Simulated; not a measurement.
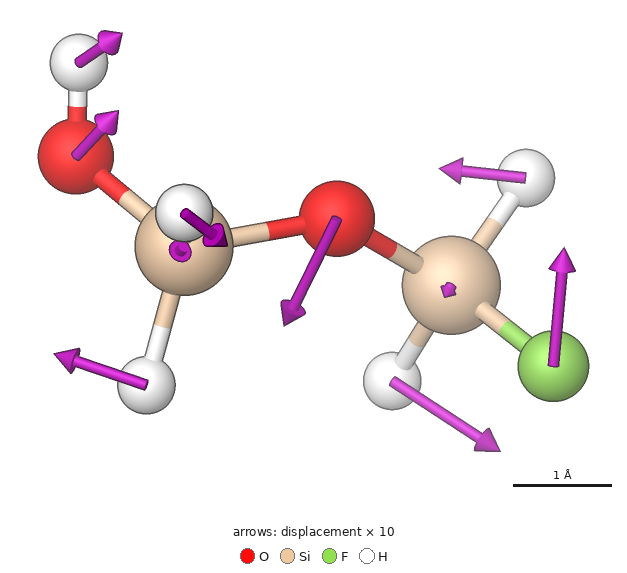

A relaxation of Si$_{2}$H$_{5}$O$_{2}$F. The starting structure is drawn; purple arrows show the displacements, 10 times their true length. The two geometries are superimposed by the best rigid fit.

Style: ball-and-stick. Shown from a free direction.

The start comes from PBE-D4/def2-SVP.

Theory: RKS PBE0-D4/def2-TZVP.

Input
```yaml
crystal:
  periodic: [false, false, false]
  atoms:
    - {symbol: O, position_ang: [-2.146853, -0.638202, -0.895156]}
    - {symbol: Si, position_ang: [-1.052471, -0.752179, 0.361532]}
    - {symbol: O, position_ang: [0.070726, 0.495819, 0.301366]}
    - {symbol: Si, position_ang: [1.639296, 0.793024, -0.150798]}
    - {symbol: F, position_ang: [2.598272, 0.702869, 1.169000]}
    - {symbol: H, position_ang: [-2.771569, 0.106052, -0.840113]}
    - {symbol: H, position_ang: [-0.365491, -2.066956, 0.164170]}
    - {symbol: H, position_ang: [-1.729449, -0.634868, 1.695412]}
    - {symbol: H, position_ang: [2.116816, -0.245057, -1.122195]}
    - {symbol: H, position_ang: [1.723823, 2.188398, -0.680218]}
basis:
  gaussian: {orbitals: def2-TZVP}
hamiltonian: {xc: pbe0, dispersion: d4}
relax: {f_tol: 0.005, max_steps: 150}
```

Question: What happened in the run?

Answer: Over 16 geometry steps the energy falls by 11.5 kJ/mol. The largest force component goes from 1 to 0.0024 eV/Å. The forces were under the threshold at step 8 (counted from 0), but the run went on from there. The largest moves after the best rigid fit, 0.14 Å, are those of O3 and H9. By element the largest moves are O 0.14 Å, H 0.14 Å, F 0.13 Å, Si 0.03 Å. Some distances before and after: Si2–O3 1.680 → 1.636 Å, O3–Si4 1.659 → 1.618 Å, Si4–F5 1.634 → 1.593 Å, O1–Si2 1.670 → 1.635 Å. Bond angles that change, for instance: Si2–O3–Si4 140.8° → 148.5°, Si2–O1–H6 115.5° → 118.5°.

The PBE0-D4/def2-TZVP relaxation behind this (10 atoms in its input) took 52 s of wall time on 4 threads of Arm Neoverse V1. Launch command: `dft run in.yaml --threads 4 --pin off --events-out ev --progress --plain --max-ram 10444MiB`. The host was shared, and the program was a development build.
